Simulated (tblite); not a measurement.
# C4H3N (SMILES C#CC1C=N1) at GFN1-xTB

What is the energy difference between two shapes of C4H3N at GFN1-xTB? 

The results are computed with tblite 0.8.0.

18 further runs of the same task are left out: 18 set aside as unsound or not needed.

### Step 1. The structure to begin with

C4H3N: 8 atoms, total charge 0, spin state singlet. As SMILES, `C#CC1C=N1`. The shape was relaxed beforehand at GFN1-xTB.

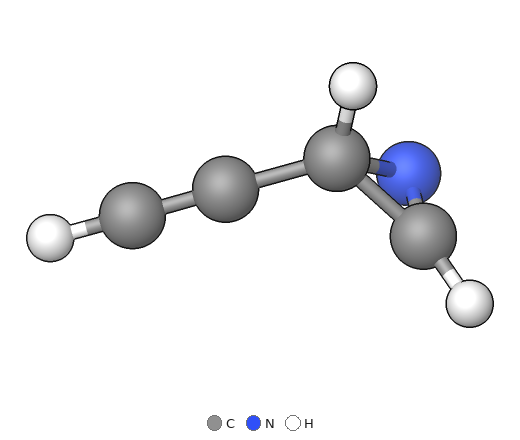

The structure, seen from a chosen angle (carbon grey, nitrogen blue, hydrogen white).

### Step 2. The harmonic vibrations at GFN1-xTB

Contents of start.xyz:

```xyz
8

C     -0.840785     1.756252     0.736912
C     -0.154103     0.849064     0.351594
C      0.662068    -0.242037    -0.099463
C      0.061412    -1.501724    -0.522450
N      0.401506    -0.776442    -1.481183
H     -1.437148     2.560197     1.077153
H      1.708239    -0.216181     0.197411
H     -0.401198    -2.429138    -0.259983
```

Contents of calc.py:

```python
import json
import numpy as np
from tblite.interface import Calculator
from tblite.interface import symbols_to_numbers
from ase.data import atomic_masses

symbols = list(map(str, np.loadtxt("start.xyz", skiprows=2, usecols=0, dtype=str, ndmin=1)))
numbers = np.array(symbols_to_numbers(symbols))
positions = np.loadtxt("start.xyz", skiprows=2, usecols=(1, 2, 3), ndmin=2) / 0.52917721

calculator = Calculator("GFN1-xTB", numbers, positions, charge=0, uhf=0)
calculator.set("verbosity", 0)
calculator.set("accuracy", 0.01)
res = calculator.singlepoint()
h = 0.005  # bohr
n = positions.size
H, D = np.zeros((n, n)), np.zeros((n, 3))
for a in range(n):
    g, d = [], []
    for sign in (1, -1):
        x = positions.ravel().copy()
        x[a] += sign * h
        calculator.update(x.reshape(-1, 3))
        y = calculator.singlepoint()
        g.append(y.get('gradient').ravel())
        d.append(y.get('dipole'))
    H[a], D[a] = (g[0] - g[1]) / (2 * h), (d[0] - d[1]) / (2 * h)
mass = np.repeat(atomic_masses[numbers], 3)
H = (H + H.T) / 2 / np.sqrt(np.outer(mass, mass))
# project out translations and rotations
com = positions - atomic_masses[numbers] @ positions / atomic_masses[numbers].sum()
T = [np.tile(v, len(numbers)) for v in np.eye(3)] + [np.cross(com, v).ravel() for v in np.eye(3)]
U, sv, _ = np.linalg.svd((np.array(T) * np.sqrt(mass)).T)
Q = U[:, (sv > 1e-3 * sv.max()).sum():]
w, V = np.linalg.eigh(Q.T @ H @ Q)
freq = np.sign(w) * np.sqrt(np.abs(w)) * 5140.487
inten = (((Q @ V).T / np.sqrt(mass)) @ D) ** 2
inten = inten.sum(axis=1) * 974.88
print(f"E = {res.get('energy'):.8f} Eh, max gradient {np.abs(res.get('gradient')).max():.2e} Eh/bohr")
print("mode   frequency/cm^-1   IR/(km/mol)")
for i, (v, s) in enumerate(zip(freq, inten), 1):
    print(f"{i:4d} {v:14.2f} {s:14.3f}")
zpe = freq[freq > 0].sum() / 2 / 219474.63
print(f"imaginary modes: {(freq < -10).sum()}, zero-point energy {zpe:.6f} Eh = {zpe * 627.5095:.4f} kcal/mol")
out = {k: np.asarray(res.get(k)).tolist() for k in ("energy", "gradient", "charges", "dipole", "orbital-energies", "orbital-occupations")}
out.update(symbols=symbols, positions=(positions * 0.529177210903).tolist(), frequencies=freq.tolist(), intensities=inten.tolist(), zpe=zpe)
json.dump(out, open("results.json", "w"))
```

Launch:

```
$ python calc.py
```

The log of the run:

```text
E = -13.09924938 Eh, max gradient 2.40e-05 Eh/bohr
mode   frequency/cm^-1   IR/(km/mol)
   1         182.24          0.184
   2         199.78          9.277
   3         475.45         11.075
   4         495.34          2.461
   5         642.80         19.222
   6         670.95         17.856
   7         713.00         11.538
   8         818.86          5.728
   9         914.49         11.831
  10         949.50         13.330
  11         980.54          9.511
  12        1211.86         19.649
  13        1299.12         14.952
  14        1768.49         55.575
  15        2275.00         18.779
  16        3057.49         11.058
  17        3223.97          0.145
  18        3376.53         12.711
imaginary modes: 0, zero-point energy 0.052980 Eh = 33.2453 kcal/mol
```

It took 0.33 s on 1 thread of Intel Xeon at 2.70GHz, shared host.

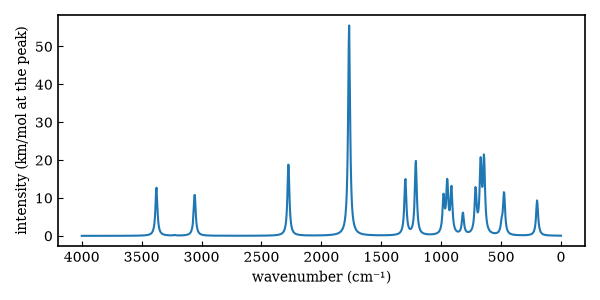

Harmonic infrared spectrum, unscaled, lines broadened by 10 cm⁻¹.

### Step 3. The distorted shape: energy and gradient at GFN1-xTB

Contents of job.py:

```python
# GFN1-xTB energy and gradient with ASE
import json
import numpy as np
from ase import Atoms
from ase.units import Bohr
from tblite.ase import TBLite
from ase.units import Hartree
from ase.units import Debye

system = Atoms(["C", "C", "C", "C", "N", "H", "H", "H"], positions=Bohr * np.array([
    [-2.171700, 3.295750, 1.202729],
    [-0.867089, 1.594071, 0.473371],
    [0.665082, -0.444585, -0.407846],
    [-0.478902, -2.829362, -1.191384],
    [0.187453, -1.501244, -3.023114],
    [-3.295406, 4.791450, 1.856291],
    [3.205864, -0.409995, 0.407652],
    [-1.349915, -4.551980, -0.635143],
]))
start = system.get_positions()

system.calc = TBLite(method="GFN1-xTB", accuracy=0.1, spin_polarization=1.0)
print(f"Potential energy: {system.get_potential_energy() / Hartree:.6f} Eh")
print(f"Dipole: {np.linalg.norm(system.get_dipole_moment()) / Debye:.4f} D")
for a, q in zip(system, system.get_charges()):
    print(f"{a.symbol}{a.index + 1} {q:+.4f}")
print("Forces (eV/angstrom):")
for a, F in zip(system, system.get_forces()):
    print(f"{a.symbol:<2} {F[0]:11.6f} {F[1]:11.6f} {F[2]:11.6f}")
json.dump(dict(energy=system.get_potential_energy(), forces=system.get_forces().tolist(), dipole=system.get_dipole_moment().tolist(), charges=system.get_charges().tolist(),
               symbols=system.get_chemical_symbols(), start=start.tolist(), final=system.positions.tolist()), open("results.json", "w"))
```

Launch:

```
$ python job.py
```

The log of the run:

```text
------------------------------------------------------------
  cycle        total energy    energy error   density error
------------------------------------------------------------
      1     -12.94283815246  -1.3192656E+01   4.9884864E-01
      2     -13.04014637470  -9.7308222E-02   3.1882544E-01
      3     -13.05047967662  -1.0333302E-02   1.6573368E-01
      4     -13.06346348551  -1.2983809E-02   7.5646415E-03
      5     -13.06361083675  -1.4735124E-04   1.2580427E-03
      6     -13.06361275112  -1.9143622E-06   4.1565303E-04
      7     -13.06361303954  -2.8842809E-07   1.2014636E-04
      8     -13.06361306282  -2.3280966E-08   1.4061428E-05
      9     -13.06361306320  -3.7325165E-10   1.5168073E-05
     10     -13.06361306354  -3.4047964E-10   5.3495145E-07
------------------------------------------------------------

 total:                                   0.007 sec
Potential energy: -13.063613 Eh
Dipole: 2.5699 D
C1 -0.0887
C2 -0.0309
C3 +0.0917
C4 +0.1675
N5 -0.2670
H6 +0.0634
H7 +0.0061
H8 +0.0579
Forces (eV/angstrom):
C    -0.010342    0.050909    0.036123
C     0.488485   -0.277821   -0.201214
C     3.451112   -0.434921    0.853896
C     0.335213    0.292671    0.388679
N     0.251607    0.416751    0.222039
H    -0.203636    0.242835    0.109637
H    -4.218379   -0.066897   -1.415124
H    -0.094059   -0.223527    0.005962
```

It took 0.35 s on 1 thread of Intel Xeon at 2.70GHz, shared host.

### Step 4. What came out

At GFN1-xTB:

```
                                 quantity         value
                first shape: total energy  -13.09925 Eh
               first shape: dipole moment        2.58 D
                 first shape: HOMO energy     -11.65 eV
                 first shape: LUMO energy      -7.79 eV
               first shape: HOMO–LUMO gap       3.86 eV
    first shape: largest force on an atom    0.002 eV/Å
  first shape: lowest harmonic wavenumber      182 cm⁻¹
 first shape: highest harmonic wavenumber     3377 cm⁻¹
           first shape: zero-point energy  139.1 kJ/mol
            distorted shape: total energy  -13.06361 Eh
           distorted shape: dipole moment        2.57 D
distorted shape: largest force on an atom    4.450 eV/Å
   energy change with the atoms displaced      0.970 eV
```

**Reading.** With the atoms displaced the energy rises by 0.97 eV (93.6 kJ/mol). All 18 modes (first shape) are real, so the shape is a minimum at this level. Mulliken charges (first shape) run from -0.27 on N5 to +0.16 on C4. Mulliken charges (distorted shape) run from -0.27 on N5 to +0.17 on C4.
